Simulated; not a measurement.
Geometry relaxation, with input and output: AlAs3 (part 1 of 3)

The run: geometry relaxation of AlAs3 (P6₃/mmc, 8 atoms in the cell). Method and program: DFT PBE, scalar-relativistic, plane waves, PAW, no spin polarisation.

The structure was made by swapping elements on the sites of another compound; it need not be a known phase. It belongs to a series of runs on one base structure; here: anti-Na3As type (P6_3/mmc, No. 194).

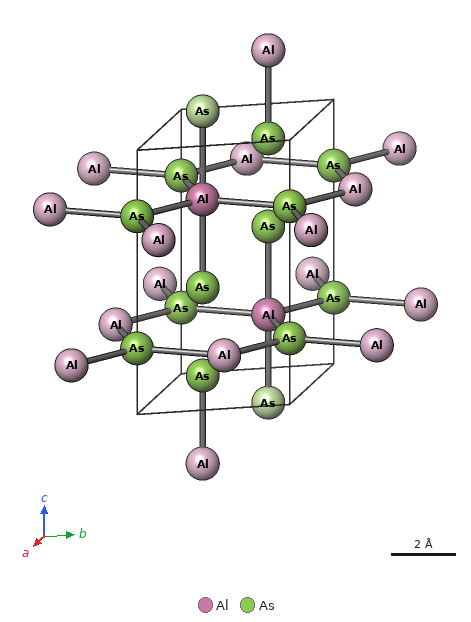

Figure 1. The structure as given in the input (ball-and-stick view of the cell of the calculation, seen slightly off an axis; neighbours outside the cell are drawn fainter).

The input:
```yaml
crystal:
  lattice:
    - [4.9110483964, 0.0, 0.0]
    - [-2.4555241982, 4.2530926705, 0.0]
    - [0.0, 0.0, 8.5797228128]
  atoms:
    - { symbol: Al, position: [0.3333333333, 0.6666666667, 0.25] }
    - { symbol: Al, position: [0.6666666667, 0.3333333333, 0.75] }
    - { symbol: As, position: [0.0, 0.0, 0.25] }
    - { symbol: As, position: [0.0, 0.0, 0.75] }
    - { symbol: As, position: [0.3333333333, 0.6666666667, 0.5833] }
    - { symbol: As, position: [0.6666666667, 0.3333333333, 0.0833] }
    - { symbol: As, position: [0.3333333333, 0.6666666667, 0.9167] }
    - { symbol: As, position: [0.6666666667, 0.3333333333, 0.4167] }
basis:
  ecutwfc: 420
kpoints:
  mp_grid: { grid: [6, 6, 2] }
hamiltonian:
  xc: pbe
scf:
  occupations: { method: gaussian, width: 0.1 }
  lower_state_search: "off"
output:
  forces: true
  stress: true
  eigenvalues: true
relax:
  adjacent_minimum: "off"
  f_tol: 0.04
  max_steps: 70
  cell: { stress_tol: 0.4 }
```

Launched with:
```bash
dft run input.yaml --threads 1 --pin off --max-ram 2560MiB --backend cpu --events-out ev --progress --plain --runs-dir out
```

Log:
```
Engine: dft, x86_64-unknown-linux-gnu
Pseudopotentials: kind: paw
Pseudopotential: Al, paw, valence charge 3, recommended cutoff 420 eV (normal), Al.paw
Pseudopotential: As, paw, valence charge 15, recommended cutoff 420 eV (normal), As.paw
Functional definition: PBE
  parameter kappa = 0.804
  parameter beta = 0.06672455060314922
  exchange = pbe_x(kappa = kappa, mu = beta*pi^2/3)
  correlation = pbe_c(beta = beta)
Crystal: 8 atoms, lattice volume = 179.206 Å³
Basis set: ecut = 420 eV, 3479 PW (Γ), exchange–correlation on 72×72×120 points (8 copies of the dense FFT grid, shifted against one another)
Bands: 58, of which v1, the nominal top of the filled ones, is band 48 counted from 1 (47 counted from 0)
Symmetry: 24 space group operations
Space group: P63/mmc (ITA 194), of the structure as read, at distance tolerance 5.6e-5 Å
k-points: 14 of 72
Non-local potential: Al, projectors of the file, l = 0: 2, l = 1: 2, l = 2: 1
Non-local potential: As, projectors of the file, l = 0: 2, l = 1: 2, l = 2: 3, l = 3: 1
PAW form: soft (Blöchl's): semilocal exchange-correlation on the pseudo side does not see the compensation charge
PAW one-centre angular grid: Al, 110 points (default); XC on 64 Gauss nodes
PAW one-centre angular grid: As, 590 points (default); XC on 64 Gauss nodes
Initial density: superposition of atomic densities (neutral atoms: chi_scale 0, normalization atom), corrected by the library's trained network
Initial wavefunctions: pseudopotential atomic-orbital guess
Functional: x = pbe(κ = 0.804, μ = 0.2195149727645171), c = pbe(β = 0.06672455060314922)
SCF iter   1: F=—  HF=-30208.771699 eV  |F-HF|=—  |Δ(HF+E_count)|=         —  Δρ=2.73e-3  dr2=3.00e-2  ethr=1.77e-3  ⟨swp⟩=6.4  Hψ=2891  notcnv=0
preconditioner: auto → Kerker (q_TF=auto, 2.459 Å⁻¹)  [metal: Δε(μ)=0.067 eV  Ē_g=7.540 eV  σ=0.100 eV  W_gap=0.36  n_scr=36 (ndim 8)  ℏωp=16.6 eV  f_vac=0.000  D(μ)=7.29/eV (n_scr^D=66)]
SCF iter   2: F=—  HF=-30208.765228 eV  |F-HF|=—  |Δ(HF+E_count)|=   6.47e-3  Δρ=1.38e-3  dr2=6.78e-3  ethr=3.13e-5  ⟨swp⟩=1.5  Hψ=965  notcnv=0
SCF iter   3: F=—  HF=-30208.764436 eV  |F-HF|=—  |Δ(HF+E_count)|=   7.92e-4  Δρ=4.57e-4  dr2=6.60e-4  ethr=7.07e-6  ⟨swp⟩=2.0  Hψ=1178  notcnv=0
SCF iter   4: F=—  HF=-30208.764229 eV  |F-HF|=—  |Δ(HF+E_count)|=   2.08e-4  Δρ=2.32e-4  dr2=1.37e-4  ethr=6.87e-7  ⟨swp⟩=2.0  Hψ=1182  notcnv=0
SCF iter   5: F=—  HF=-30208.764236 eV  |F-HF|=—  |Δ(HF+E_count)|=   7.22e-6  Δρ=6.92e-5  dr2=1.33e-5  ethr=1.43e-7  ⟨swp⟩=2.1  Hψ=1005  notcnv=0
SCF iter   6: F=—  HF=-30208.764341 eV  |F-HF|=—  |Δ(HF+E_count)|=   1.06e-4  Δρ=2.54e-5  dr2=2.48e-6  ethr=1.39e-8  ⟨swp⟩=2.0  Hψ=1181  notcnv=0
SCF iter   7: F=—  HF=-30208.764343 eV  |F-HF|=—  |Δ(HF+E_count)|=   1.30e-6  Δρ=1.07e-5  dr2=3.88e-7  ethr=2.59e-9  ⟨swp⟩=2.0  Hψ=1465  notcnv=0
SCF iter   8: F=-30208.764342 eV  HF=-30208.764342 eV  |F-HF|=1.30e-8  |Δ(HF+E_count)|=   2.87e-7  Δρ=4.75e-6  dr2=7.50e-8  ethr=1.04e-10  ⟨swp⟩=8.1  Hψ=3385  notcnv=0
SCF 1 converged in 8 iterations: F = -30208.764342 eV  dr2 = 7.50e-8
  greatest PAW one-centre occupation: 0.999 electrons in one spin orbital (limit 2), on the As atom at site 7 (counted from 0), in its partial waves of l = 2
relax step   1: F+E_penalty+E_count = -30208.76434241 eV  Δ(F+E_penalty+E_count) = +0.000e0 eV  max|allowed force component| = 3.235e-1 eV/Å  Δτ_max = 0.0000 Å  P = -8.003 GPa  Ω = 179.206 Å³  (8 SCF iters, dr2 threshold 1.00e-7 eV, accepted)
Crystal: 8 atoms, lattice volume = 156.528 Å³
Basis set: ecut = 420 eV, 3069 PW (Γ), exchange–correlation on 72×72×120 points (8 copies of the dense FFT grid, shifted against one another)
Initial density: handed on by an earlier stage of this run
Initial wavefunctions: those handed on with the density
iter 1 solved again at ethr=5.76e-5 eV; its pass at ethr=3.10e-3 eV (dr2=5.53e-2 eV) is discarded
SCF iter   1: F=—  HF=-30209.586397 eV  |F-HF|=—  |Δ(HF+E_count)|=         —  Δρ=4.89e-3  dr2=5.58e-2  ethr=5.76e-5  ⟨swp⟩=1.1  Hψ=3630  notcnv=0
preconditioner: auto → Resta (q_TF=auto, 2.515 Å⁻¹)  ε∞=5.7  [insulator: Δε(μ)=0.151 eV  Ē_g=8.183 eV  σ=0.100 eV  W_gap=0.70  n_scr=36 (ndim 8)  ℏωp=17.8 eV  f_vac=0.000  D(μ)=4.33/eV (n_scr^D=34)  ε∞_Penn≈5.7]
SCF iter   2: F=—  HF=-30209.575112 eV  |F-HF|=—  |Δ(HF+E_count)|=   1.13e-2  Δρ=2.91e-3  dr2=2.03e-2  ethr=5.76e-5  ⟨swp⟩=1.0  Hψ=812  notcnv=0
SCF iter   3: F=—  HF=-30209.570070 eV  |F-HF|=—  |Δ(HF+E_count)|=   5.04e-3  Δρ=4.47e-4  dr2=4.86e-4  ethr=2.11e-5  ⟨swp⟩=2.0  Hψ=1038  notcnv=0
SCF iter   4: F=—  HF=-30209.570004 eV  |F-HF|=—  |Δ(HF+E_count)|=   6.59e-5  Δρ=2.17e-4  dr2=1.02e-4  ethr=5.06e-7  ⟨swp⟩=3.0  Hψ=1546  notcnv=0
SCF iter   5: F=—  HF=-30209.570015 eV  |F-HF|=—  |Δ(HF+E_count)|=   1.11e-5  Δρ=6.20e-5  dr2=8.21e-6  ethr=1.06e-7  ⟨swp⟩=2.0  Hψ=1190  notcnv=0
SCF iter   6: F=-30209.570021 eV  HF=-30209.570020 eV  |F-HF|=2.47e-7  |Δ(HF+E_count)|=   5.40e-6  Δρ=1.34e-5  dr2=3.03e-7  ethr=8.33e-10  ⟨swp⟩=3.8  Hψ=2972  notcnv=0
SCF 2 converged in 6 iterations: F = -30209.570021 eV  dr2 = 3.03e-7
[... from here on the iterations of each SCF are left out, up to the last one ...]
relax step   2: F+E_penalty+E_count = -30209.57002057 eV  Δ(F+E_penalty+E_count) = -8.057e-1 eV  max|allowed force component| = 4.634e-1 eV/Å  Δτ_max = 0.0486 Å  P = -0.846 GPa  Ω = 156.528 Å³  energy of the carried Pulay correction = +3.769e-3 eV  (6 SCF iters, dr2 threshold 8.00e-7 eV, accepted)
Crystal: 8 atoms, lattice volume = 151.264 Å³
Basis set: ecut = 420 eV, 2985 PW (Γ), exchange–correlation on 72×72×120 points (8 copies of the dense FFT grid, shifted against one another)
preconditioner: auto → Kerker (q_TF=auto, 2.529 Å⁻¹)  [metal: Δε(μ)=0.086 eV  Ē_g=8.388 eV  σ=0.100 eV  W_gap=0.43  n_scr=36 (ndim 8)  ℏωp=18.1 eV  f_vac=0.000  D(μ)=5.86/eV (n_scr^D=36)]
SCF 3 converged in 7 iterations: F = -30209.701440 eV  dr2 = 4.00e-7
relax step   3: F+E_penalty+E_count = -30209.70144040 eV  Δ(F+E_penalty+E_count) = -1.314e-1 eV  max|allowed force component| = 2.220e-1 eV/Å  Δτ_max = 0.0846 Å  P = +2.266 GPa  Ω = 151.264 Å³  energy of the carried Pulay correction = +4.718e-3 eV  (7 SCF iters, dr2 threshold 8.00e-7 eV, accepted)
Crystal: 8 atoms, lattice volume = 154.433 Å³
Basis set: ecut = 420 eV, 3011 PW (Γ), exchange–correlation on 72×72×120 points (8 copies of the dense FFT grid, shifted against one another)
preconditioner: auto → Kerker (q_TF=auto, 2.520 Å⁻¹)  [metal: Δε(μ)=0.062 eV  Ē_g=8.399 eV  σ=0.100 eV  W_gap=0.31  n_scr=36 (ndim 8)  ℏωp=17.9 eV  f_vac=0.000  D(μ)=6.93/eV (n_scr^D=54)]
SCF 4 converged in 7 iterations: F = -30210.011446 eV  dr2 = 3.09e-7
relax step   4: F+E_penalty+E_count = -30210.01144575 eV  Δ(F+E_penalty+E_count) = -3.100e-1 eV  max|allowed force component| = 1.057e-1 eV/Å  Δτ_max = 0.1345 Å  P = +1.854 GPa  Ω = 154.433 Å³  energy of the carried Pulay correction = +4.143e-3 eV  (7 SCF iters, dr2 threshold 8.00e-7 eV, accepted)
Crystal: 8 atoms, lattice volume = 156.580 Å³
Basis set: ecut = 420 eV, 3061 PW (Γ), exchange–correlation on 72×72×120 points (8 copies of the dense FFT grid, shifted against one another)
preconditioner: auto → Kerker (q_TF=auto, 2.515 Å⁻¹)  [metal: Δε(μ)=0.100 eV  Ē_g=8.507 eV  σ=0.100 eV  W_gap=0.48  n_scr=36 (ndim 8)  ℏωp=17.8 eV  f_vac=0.000  D(μ)=4.84/eV (n_scr^D=36)]
SCF 5 converged in 8 iterations: F = -30210.293996 eV  dr2 = 1.89e-7
relax step   5: F+E_penalty+E_count = -30210.29399617 eV  Δ(F+E_penalty+E_count) = -2.826e-1 eV  max|allowed force component| = 4.173e-1 eV/Å  Δτ_max = 0.1249 Å  P = +2.700 GPa  Ω = 156.580 Å³  energy of the carried Pulay correction = +3.760e-3 eV  (8 SCF iters, dr2 threshold 8.00e-7 eV, accepted)
Crystal: 8 atoms, lattice volume = 162.545 Å³
Basis set: ecut = 420 eV, 3217 PW (Γ), exchange–correlation on 72×72×120 points (8 copies of the dense FFT grid, shifted against one another)
preconditioner: auto → Resta (q_TF=auto, 2.499 Å⁻¹)  ε∞=5.3  [insulator: Δε(μ)=0.192 eV  Ē_g=8.388 eV  σ=0.100 eV  W_gap=0.78  n_scr=36 (ndim 8)  ℏωp=17.5 eV  f_vac=0.000  D(μ)=3.25/eV (n_scr^D=22)  ε∞_Penn≈5.3]
SCF 6 converged in 6 iterations: F = -30210.516754 eV  dr2 = 2.32e-7
relax step   6: F+E_penalty+E_count = -30210.51675399 eV  Δ(F+E_penalty+E_count) = -2.228e-1 eV  max|allowed force component| = 3.445e-1 eV/Å  Δτ_max = 0.0130 Å  P = +0.370 GPa  Ω = 162.545 Å³  energy of the carried Pulay correction = +2.720e-3 eV  (6 SCF iters, dr2 threshold 8.00e-7 eV, accepted)
Crystal: 8 atoms, lattice volume = 164.985 Å³
Basis set: ecut = 420 eV, 3267 PW (Γ), exchange–correlation on 72×72×120 points (8 copies of the dense FFT grid, shifted against one another)
preconditioner: auto → Kerker (q_TF=auto, 2.493 Å⁻¹)  [metal: Δε(μ)=0.027 eV  Ē_g=8.341 eV  σ=0.100 eV  W_gap=0.15  n_scr=36 (ndim 8)  ℏωp=17.3 eV  f_vac=0.001  D(μ)=4.07/eV (n_scr^D=36)]
SCF 7 converged in 7 iterations: F = -30210.670096 eV  dr2 = 1.60e-7
relax step   7: F+E_penalty+E_count = -30210.67009568 eV  Δ(F+E_penalty+E_count) = -1.533e-1 eV  max|allowed force component| = 2.962e-1 eV/Å  Δτ_max = 0.0335 Å  P = -0.458 GPa  Ω = 164.985 Å³  energy of the carried Pulay correction = +2.305e-3 eV  (7 SCF iters, dr2 threshold 8.00e-7 eV, accepted)
Crystal: 8 atoms, lattice volume = 164.787 Å³
Basis set: ecut = 420 eV, 3233 PW (Γ), exchange–correlation on 72×72×120 points (8 copies of the dense FFT grid, shifted against one another)
preconditioner: auto → Resta (q_TF=auto, 2.493 Å⁻¹)  ε∞=5.4  [insulator: Δε(μ)=0.332 eV  Ē_g=8.319 eV  σ=0.100 eV  W_gap=0.58  n_scr=50 (ndim 8)  ℏωp=17.4 eV  f_vac=0.003  D(μ)=2.48/eV (n_scr^D=4)  ε∞_Penn≈5.4]
SCF 8 converged in 6 iterations: F = -30210.847512 eV  dr2 = 3.84e-7
relax step   8: F+E_penalty+E_count = -30210.84751243 eV  Δ(F+E_penalty+E_count) = -1.774e-1 eV  max|allowed force component| = 2.327e-1 eV/Å  Δτ_max = 0.1118 Å  P = -0.607 GPa  Ω = 164.787 Å³  energy of the carried Pulay correction = +2.339e-3 eV  (6 SCF iters, dr2 threshold 8.00e-7 eV, accepted)
Crystal: 8 atoms, lattice volume = 161.516 Å³
Basis set: ecut = 420 eV, 3125 PW (Γ), exchange–correlation on 72×72×120 points (8 copies of the dense FFT grid, shifted against one another)
preconditioner: auto → Resta (q_TF=auto, 2.502 Å⁻¹)  ε∞=5.2  [insulator: Δε(μ)=0.201 eV  Ē_g=8.510 eV  σ=0.100 eV  W_gap=0.72  n_scr=50 (ndim 8)  ℏωp=17.5 eV  f_vac=0.002  D(μ)=1.15/eV (n_scr^D=2)  ε∞_Penn≈5.2]
SCF 9 converged in 7 iterations: F = -30210.865711 eV  dr2 = 4.13e-7
relax step   9: F+E_penalty+E_count = -30210.86571074 eV  Δ(F+E_penalty+E_count) = -1.820e-2 eV  max|allowed force component| = 3.859e-2 eV/Å  Δτ_max = 0.0083 Å  P = +2.552 GPa  Ω = 161.516 Å³  energy of the carried Pulay correction = +2.897e-3 eV  (7 SCF iters, dr2 threshold 8.00e-7 eV, accepted)
Crystal: 8 atoms, lattice volume = 166.181 Å³
Basis set: ecut = 420 eV, 3245 PW (Γ), exchange–correlation on 72×72×120 points (8 copies of the dense FFT grid, shifted against one another)
preconditioner: auto → Resta (q_TF=auto, 2.490 Å⁻¹)  ε∞=5.3  [insulator: Δε(μ)=0.176 eV  Ē_g=8.338 eV  σ=0.100 eV  W_gap=0.79  n_scr=50 (ndim 8)  ℏωp=17.3 eV  f_vac=0.005  D(μ)=2.00/eV (n_scr^D=4)  ε∞_Penn≈5.3]
SCF 10 converged in 6 iterations: F = -30210.901900 eV  dr2 = 2.25e-7
relax step  10: F+E_penalty+E_count = -30210.90190031 eV  Δ(F+E_penalty+E_count) = -3.619e-2 eV  max|allowed force component| = 7.774e-2 eV/Å  Δτ_max = 0.0130 Å  P = +0.047 GPa  Ω = 166.181 Å³  energy of the carried Pulay correction = +2.104e-3 eV  (6 SCF iters, dr2 threshold 8.00e-7 eV, accepted)
Crystal: 8 atoms, lattice volume = 166.458 Å³
preconditioner: auto → Resta (q_TF=auto, 2.489 Å⁻¹)  ε∞=5.3  [insulator: Δε(μ)=0.197 eV  Ē_g=8.337 eV  σ=0.100 eV  W_gap=0.81  n_scr=50 (ndim 8)  ℏωp=17.3 eV  f_vac=0.004  D(μ)=1.61/eV (n_scr^D=4)  ε∞_Penn≈5.3]
SCF 11 converged in 6 iterations: F = -30210.904122 eV  dr2 = 5.67e-9
relax step  11: F+E_penalty+E_count = -30210.90412152 eV  Δ(F+E_penalty+E_count) = -2.221e-3 eV  max|allowed force component| = 6.053e-3 eV/Å  Δτ_max = 0.0087 Å  P = -0.052 GPa  Ω = 166.458 Å³  energy of the carried Pulay correction = +2.057e-3 eV  (6 SCF iters, dr2 threshold 3.78e-7 eV, accepted)
Basis set: ecut = 420 eV, 3233 PW (Γ), exchange–correlation on 60×60×144 points (8 copies of the dense FFT grid, shifted against one another)
Initial wavefunctions: pseudopotential atomic-orbital guess (no wavefunctions were taken with the density)
preconditioner: auto → Resta (q_TF=auto, 2.489 Å⁻¹)  ε∞=5.3  [insulator: Δε(μ)=0.196 eV  Ē_g=8.334 eV  σ=0.100 eV  W_gap=0.80  n_scr=50 (ndim 8)  ℏωp=17.3 eV  f_vac=0.005  D(μ)=1.61/eV (n_scr^D=4)  ε∞_Penn≈5.3]
SCF 12 converged in 6 iterations: F = -30211.010523 eV  dr2 = 1.94e-10
```

Cost: the PBE cell relaxation behind this (8 atoms in its input) needed 72 s on one thread of Intel Xeon 6975P-C (Granite Rapids), with a peak memory of 0.51 GiB. The host was shared, and the program was a development build.
